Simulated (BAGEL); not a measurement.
**AlSiH3O (SMILES [O]1[AlH][SiH2]1), run twice**

Wanted: a structure relaxation of AlSiH3O, HF/def2-SV(P) (density fitting with svp-jkfit).

Program for the calculation: BAGEL 1.2.2.

3 further runs of the same task are left out: 2 that didn't finish, 1 set aside as unsound or not needed.

## Step 1: The structure to begin with

AlSiH3O has 6 atoms, charge 0, and is taken as a singlet. SMILES: `[O]1[AlH][SiH2]1`. Geometry: a rough force-field guess. The run starts from this shape.

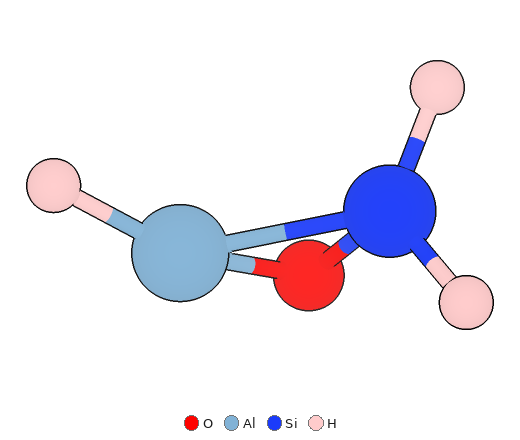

The structure, seen from a chosen angle (oxygen red, aluminium light blue, silicon blue, hydrogen pink).

## Step 2: The input as first written

Contents of calc.json:

```json
{ "bagel": [

{
  "title": "molecule",
  "basis": "def2-sv_p_.json",
  "angstrom": true,
  "geometry": [
    { "atom": "O", "xyz": [   -1.087600,   -0.650500,   -0.340300 ] },
    { "atom": "Al", "xyz": [    0.519800,   -1.331900,   -0.026200 ] },
    { "atom": "Si", "xyz": [   -0.268900,    0.859300,   -0.164400 ] },
    { "atom": "H", "xyz": [    1.683700,   -2.072700,    0.866600 ] },
    { "atom": "H", "xyz": [   -0.124100,    1.565500,   -1.448500 ] },
    { "atom": "H", "xyz": [   -0.680700,    1.566300,    1.066700 ] }
  ]
},
{
  "title": "optimize",
  "opttype": "energy",
  "internal": false,
  "maxiter": 40,
  "method": [
    {
      "title": "hf"
    }
  ]
}

]}
```

Run with:

```sh
BAGEL_NUM_THREADS=1 BAGEL calc.json > calc.out
```

Standard output:

```text
* using 1 threads per process

  ===============================================================
  ===============================================================

  *** Geometry ***

  { "atom" : "O", "xyz" : [     -2.055266,     -1.229267,     -0.643074 ] },
  { "atom" : "Al", "xyz" : [      0.982280,     -2.516926,     -0.049511 ] },
  { "atom" : "Si", "xyz" : [     -0.508147,      1.623842,     -0.310671 ] },
  { "atom" : "H", "xyz" : [      3.181732,     -3.916835,      1.637637 ] },
  { "atom" : "H", "xyz" : [     -0.234515,      2.958366,     -2.737268 ] },
  { "atom" : "H", "xyz" : [     -1.286337,      2.959878,      2.015771 ] },

  Number of basis functions:       56
  Number of electrons      :       38

    * METHOD: MOLECULE                             0.00

  ERROR: EXCEPTION RAISED:  It seems that DF basis was not specified in molecule block
```

Wall time 0.16 s (1 thread of Arm Neoverse V2, shared host).

## Step 3: Reading the log

The input was rejected.

The telling line is `ERROR: EXCEPTION RAISED:  It seems that DF basis was not specified in molecule block`. The cause is that no fitting set is given.

## Step 4: Second attempt

Contents of input.json:

```json
{ "bagel": [

{
  "title": "molecule",
  "basis": "def2-sv_p_.json",
  "df_basis": "svp-jkfit",
  "angstrom": true,
  "geometry": [
    { "atom": "O", "xyz": [   -1.087600,   -0.650500,   -0.340300 ] },
    { "atom": "Al", "xyz": [    0.519800,   -1.331900,   -0.026200 ] },
    { "atom": "Si", "xyz": [   -0.268900,    0.859300,   -0.164400 ] },
    { "atom": "H", "xyz": [    1.683700,   -2.072700,    0.866600 ] },
    { "atom": "H", "xyz": [   -0.124100,    1.565500,   -1.448500 ] },
    { "atom": "H", "xyz": [   -0.680700,    1.566300,    1.066700 ] }
  ]
},
{
  "title": "optimize",
  "internal": false,
  "maxiter": 40,
  "method": [
    { "title": "hf" }
  ]
}

]}
```

The basis set def2-SV(P) is read from a file made from the Basis Set Exchange's data (not shown).

Run with:

```sh
BAGEL_NUM_THREADS=1 BAGEL input.json > input.out
```

Standard output:

```text
* using 1 threads per process

  ===============================================================
  ===============================================================

  *** Geometry ***

  { "atom" : "O", "xyz" : [     -2.055266,     -1.229267,     -0.643074 ] },
  { "atom" : "Al", "xyz" : [      0.982280,     -2.516926,     -0.049511 ] },
  { "atom" : "Si", "xyz" : [     -0.508147,      1.623842,     -0.310671 ] },
  { "atom" : "H", "xyz" : [      3.181732,     -3.916835,      1.637637 ] },
  { "atom" : "H", "xyz" : [     -0.234515,      2.958366,     -2.737268 ] },
  { "atom" : "H", "xyz" : [     -1.286337,      2.959878,      2.015771 ] },

  Number of auxiliary basis functions:      387

  Since a DF basis is specified, we compute 2- and 3-index integrals:
    o Being stored without compression. Storage requirement is 0.010 GB

[... 20 lines left out ...]
    * SCF iteration converged.
[... 1 line left out ...]
    * Permanent dipole moment:
[... 30 lines left out ...]
  === Convergence status ===
[... 1 line left out ...]
                         Maximum     Tolerance   Converged?
  * Gradient            0.041995      0.000300           No
  * Displacement        0.041756      0.001200           No
  * Energy change    -607.193745      0.000001           No

  *** Geometry optimization started ***
     iter         energy               grad rms       time

      1       -607.19374526          0.01789178        1.01
      2       -607.19879574          0.01408081        0.89
      3       -607.20922316          0.01201148        0.89
[... 23 lines of this table left out ...]
     27       -607.23124188          0.00003032        0.88

  *** Geometry ***

  { "atom" : "O", "xyz" : [     -1.958768,     -1.188844,     -0.621787 ] },
  { "atom" : "Al", "xyz" : [      0.999319,     -2.458131,     -0.044208 ] },
  { "atom" : "Si", "xyz" : [     -0.471432,      1.606727,     -0.228687 ] },
  { "atom" : "H", "xyz" : [      2.015336,     -5.244339,      0.083132 ] },
  { "atom" : "H", "xyz" : [     -0.470061,      3.264714,     -2.490750 ] },
  { "atom" : "H", "xyz" : [     -1.391907,      3.132921,      1.936757 ] },

    * METHOD: OPTIMIZE                            23.33

  ===============================================================
```

Run time: 24 s. Hardware: 1 thread of Arm Neoverse V2, shared host.

The path in brief:

```tsv
step	energy from the first frame kept (eV)	largest force (eV/Å)
0	0.0000	2.4111
2	-0.4212	1.5635
4	-0.6862	1.3028
6	-0.8947	1.4611
8	-0.9653	0.3506
10	-0.9879	0.3432
12	-0.9996	0.2377
14	-1.0090	0.1141
16	-1.0144	0.1463
18	-1.0162	0.0890
20	-1.0192	0.0980
22	-1.0187	0.1549
24	-1.0202	0.0196
26	-1.0203	0.0045
```

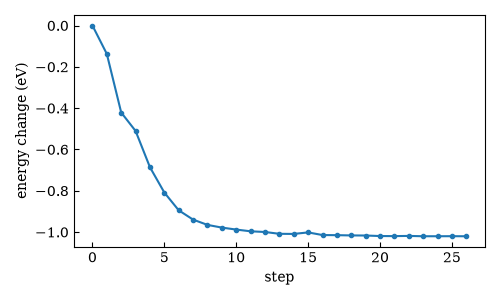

Energy along the run.

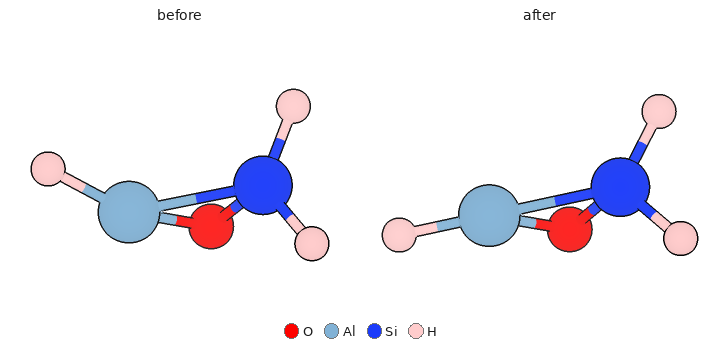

Before and after, at one scale.

After the run. Bond lengths: O1–Al2 1.731 Å, O1–Si3 1.689 Å, Al2–Si3 2.290 Å, Al2–H4 1.571 Å, Si3–H5 1.484 Å, Si3–H6 1.484 Å. Angles: O1–Al2–Si3 47.2°, Al2–O1–Si3 84.1°, O1–Si3–Al2 48.7°, O1–Al2–H4 133.0°, Si3–Al2–H4 179.9°, O1–Si3–H5 114.8°, O1–Si3–H6 114.8°, Al2–Si3–H5 126.1°, Al2–Si3–H6 126.1°, H5–Si3–H6 107.5°.

## Step 5: What came out

At HF/def2-SV(P) (density fitting with svp-jkfit):

```
               quantity          value
total energy at the end  -607.23124 Eh
```

In words: The optimisation took 27 steps and changed the energy by -1.020 eV.
